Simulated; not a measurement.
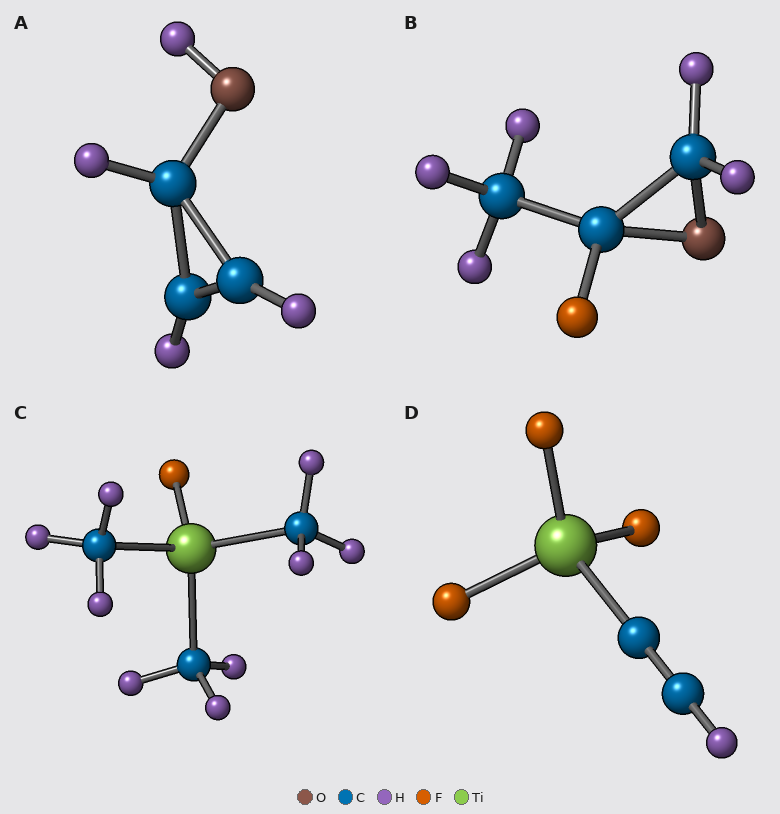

Source: calculation with the program.

The species is neutral and a spin singlet.

**Which panel belongs to which SMILES?**
(1) OC1C=C1
(2) C[C@]1(F)CO1
(3) C#[C][Ti]([F])([F])[F]
(4) [CH3][Ti]([CH3])([CH3])[F]

A is (1), B is (2), C is (4), D is (3).

Run times: 4 timed runs behind this needed 7 to 33 s of wall time each, on 2 to 8 threads of various Arm Neoverse and Intel Xeon processors. Shared hosts; development build.
